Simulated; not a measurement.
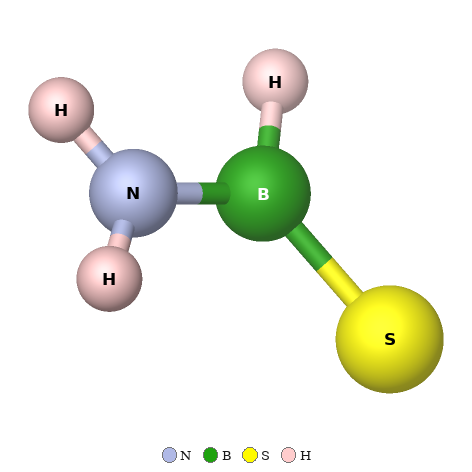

Charge −1, singlet. The geometry was computed by an optimisation with PBE0-D4/def2-TZVPD. No frequency run is at hand to confirm it as a minimum. Properties computed with RHF-CCSD(T), frozen core/def2-TZVPPD.

Question: Estimate the T1 diagnostic.

Answer: 0.015.

Time and hardware: the CCSD(T)/def2-TZVPPD run behind this (6 atoms in its input) took 27 s of wall time on 2 threads of Arm Neoverse V2. The host was shared with other jobs. The program was a development build.
